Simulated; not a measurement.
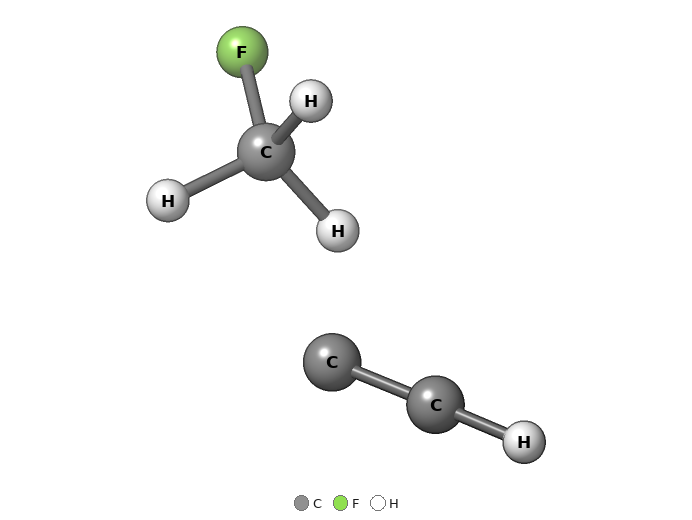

Charge −1, singlet. The geometry was computed by an optimisation with PBE0-D4/def2-TZVPD. No frequency run is at hand to confirm it as a minimum. Method: RKS PBE0-D4/def2-TZVPPD.

Question: Give the dispersion correction at this level.

Answer: −8.2 kJ/mol.

Question: Give the HOMO energy (Kohn–Sham orbital) at this level.

Answer: −1.32 eV.

The PBE0-D4/def2-TZVPPD run behind this (8 atoms in its input) took 2.8 s on 2 threads of Arm Neoverse V2. The host was shared with other jobs. The program was a development build.
